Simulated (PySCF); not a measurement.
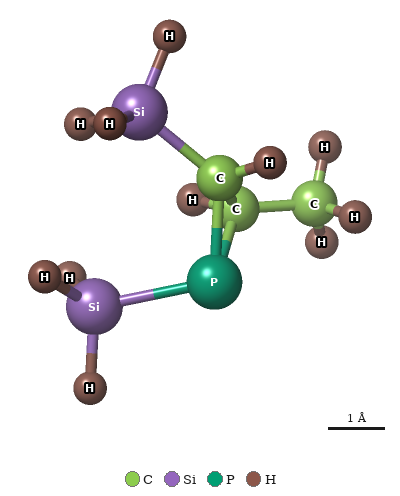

Figure 1. The structure as given in the input (ball-and-stick view, seen at a tilt).

# Run report: C3H11PSi2, excited-state calculation

The run: excited-state calculation of C3H11PSi2. Method and program: TDDFT HF/def2-SVPD, vertical, gas phase, core orbitals frozen in the response (PySCF 2.14.0).

The geometry comes from this level: GFN2-xTB. It belongs to a series of runs on one base structure; here: HF/def2-SVPD; 1 states; aux def2-universal-jkfit.

**Input file**
```
{"job": {"kind": "uv", "xc": "HF", "basis": "def2-SVPD", "nstates": 1, "ntriplets": 2, "tda": false, "scf": {"aux": "def2-universal-jkfit"}}, "charge": 0, "multiplicity": 1}
C     -0.348139     2.473750     0.278792
C     -0.254369     0.968734     0.273037
C      0.635295     0.285681    -0.721231
Si     1.898026    -1.017600    -0.205156
P     -1.182840     0.011928    -1.019569
Si    -1.663404    -1.884628     0.071010
H      0.530428     2.899342     0.765282
H     -0.402230     2.857351    -0.738533
H     -1.234289     2.803044     0.818884
H     -0.269789     0.534320     1.269832
H      1.018444     0.967627    -1.481130
H      2.066042    -2.002866    -1.273314
H      3.156991    -0.304203     0.030976
H      1.463434    -1.670341     1.031591
H     -1.490358    -1.777086     1.524256
H     -3.076067    -2.126922    -0.222861
H     -0.854174    -3.006100    -0.411776
```

The first line tells a small driver script what to run in PySCF; the rest is the geometry in Å.

Launched with:
```bash
OMP_NUM_THREADS=1 python <driver script> task.json out
```

**The program's output**
```
final grid: 128496 points
cycle   1  E = -1038.1326581743  dE =  7.424e-01  |g| = 4.101e-01  |ddm| = 5.084e+00
cycle   2  E = -1038.2042646174  dE = -7.161e-02  |g| = 1.651e-01  |ddm| = 1.285e+00
cycle   3  E = -1038.2127438320  dE = -8.479e-03  |g| = 7.750e-02  |ddm| = 5.343e-01
cycle   4  E = -1038.2150928479  dE = -2.349e-03  |g| = 1.295e-02  |ddm| = 2.462e-01
cycle   5  E = -1038.2151824008  dE = -8.955e-05  |g| = 3.945e-03  |ddm| = 5.016e-02
cycle   6  E = -1038.2151977375  dE = -1.534e-05  |g| = 1.515e-03  |ddm| = 2.452e-02
cycle   7  E = -1038.2152002674  dE = -2.530e-06  |g| = 4.996e-04  |ddm| = 1.057e-02
cycle   8  E = -1038.2152005457  dE = -2.783e-07  |g| = 1.566e-04  |ddm| = 4.376e-03
cycle   9  E = -1038.2152005673  dE = -2.156e-08  |g| = 5.065e-05  |ddm| = 1.000e-03
cycle  10  E = -1038.2152005693  dE = -2.038e-09  |g| = 1.472e-05  |ddm| = 2.887e-04
cycle  11  E = -1038.2152005695  dE = -1.692e-10  |g| = 4.684e-06  |ddm| = 7.989e-05
converged SCF energy = -1038.2152005695

Static polarisability (au): isotropic 109.603, principal 92.921 111.047 124.842

Singlet excitations
state   eV       nm        f      main configurations
  1   5.7901    214.1   0.02174   H->L+2 0.68

Triplet excitations (Tamm-Dancoff, eV): 4.8253 5.0197
```

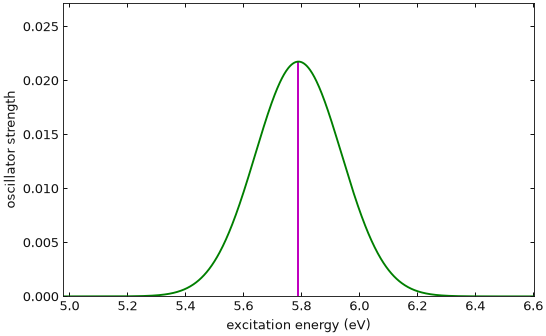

Figure 2. Computed excitations as sticks (degenerate states added up, dark ones marked on the axis), with a Gaussian envelope of 0.35 eV full width at half maximum, scaled to the tallest. Of the 1 states the lowest lies at 5.79 eV (f = 0.022); the strongest line is at 5.79 eV, or 214 nm (f = 0.022).

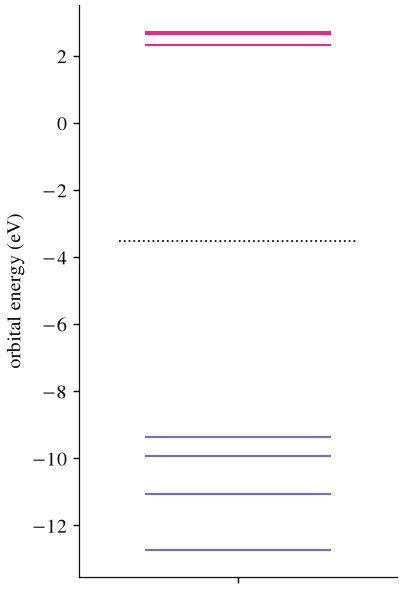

Figure 3. Orbital energies near the frontier; the dotted line parts filled from empty levels, and levels within 0.02 eV of each other stand side by side. Highest filled −9.38 eV, lowest empty 2.31 eV, 11.69 eV apart.

**Results in brief**

```tsv
quantity	value
outcome	converged
total energy	−1038.215201 hartree
HOMO	−9.38 eV
LUMO	2.31 eV
dipole moment	1.26 D
mean polarisability	109.60 a.u.
lowest singlet excitation	5.79 eV
hardware	1 CPU thread, shared host
wall time	11 s
peak memory	0.74 GiB
```

Settings chosen away from the usual ones: HF/def2-SVPD; 1 states; aux def2-universal-jkfit.

Hardware: one thread of Arm Neoverse V1. The machine was shared with other jobs.
